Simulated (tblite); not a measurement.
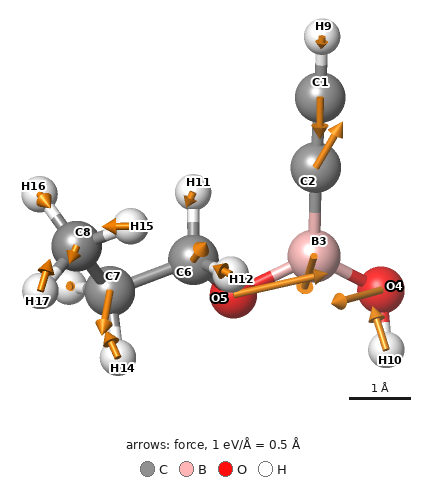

Starting geometry of C5H9BO2 with the computed forces as orange arrows. Style: ball-and-stick. Shown at a tilt.

All numbers below come from GFN2-xTB geometry optimisation, gas phase (tblite 0.8.0). 

Is this structure relaxed? If not, where do the atoms go?

Answer. It isn't relaxed: the largest force vector, on an O atom, is 3.22 eV/Å. The final displacements have little in common with the starting forces (cosine between the two patterns 0.20). After 235 geometry steps the energy has fallen by 1.251 eV. The largest move after the best rigid fit is that of an H atom, 1.64 Å. By element the largest moves are H 1.64 Å, O 1.09 Å, C 0.97 Å, B 0.09 Å. Some distances before and after: B–O 1.475 → 1.362 Å, B–O 1.434 → 1.352 Å, C–H 1.133 → 1.092 Å, C–C 1.490 → 1.529 Å. Among the angles between lasting bonds that change: B–O–C 106.6° → 123.7°, C–B–O 114.3° → 123.2°, C–C–H 115.7° → 108.3°. Groups turn about C–O by about 95°, B–O by about 35°, C–C by about 30°. Cost: 1.4 s on 1 thread of Arm Neoverse V1, on a shared host.
